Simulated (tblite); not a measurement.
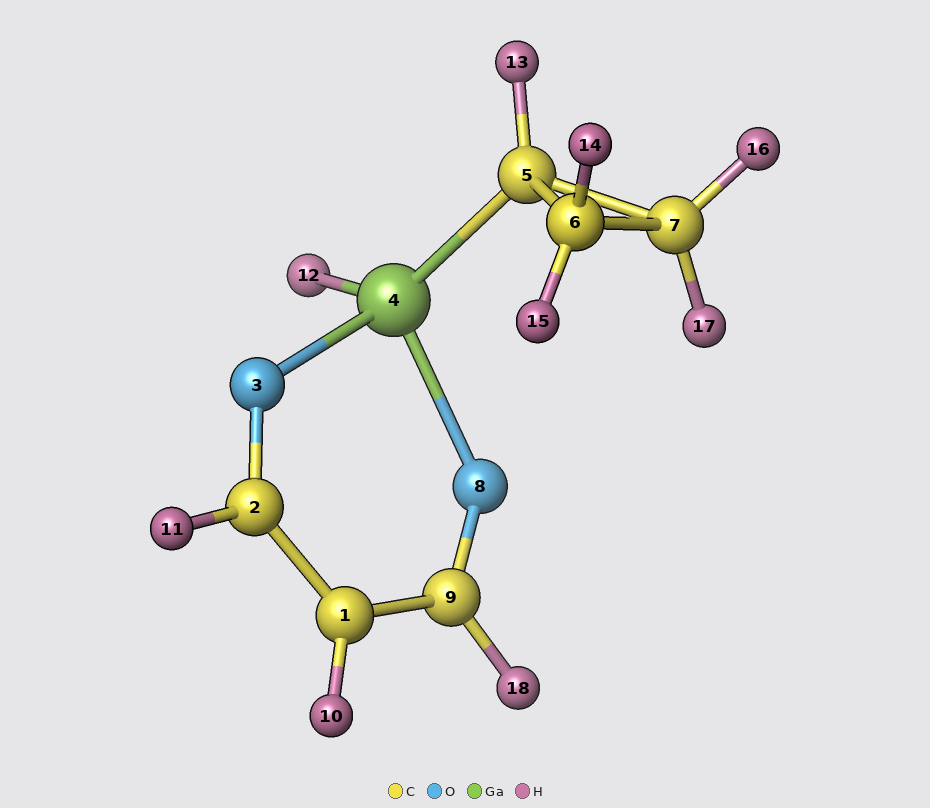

The atoms are numbered. Computed geometry: GFN2-xTB optimisation. A GFN2-xTB frequency run at this geometry shows a minimum.

What is the geometry at O3?

Answer. O3 has 2 neighbours (C2 at 1.26, Ga4 at 1.98 Å); the arrangement is bent.

How are the neighbours of atom 2 arranged?

Answer. C2 has 3 neighbours (C1 at 1.39, O3 at 1.26, H11 at 1.10 Å); the arrangement is trigonal planar.

What is the geometry at C1?

Answer. C1 has 3 neighbours (C2 at 1.39, C9 at 1.39, H10 at 1.08 Å); the arrangement is trigonal planar.

Describe the coordination of atom 9.

Answer. C9 has 3 neighbours (C1 at 1.39, O8 at 1.26, H18 at 1.10 Å); the arrangement is trigonal planar.

Which bond is the longest?

Answer. Ga4–C5, 2.016 Å.

What is the dihedral angle C2–C1–C9–O8?

Answer. 1° in size, that is syn (eclipsed).

Timing: the GFN2-xTB harmonic vibrations run behind this (18 atoms in its input) needed 0.73 s of wall time on one thread of Arm Neoverse V1, with a peak memory of 0.18 GiB. The host was shared, so the time is rough.
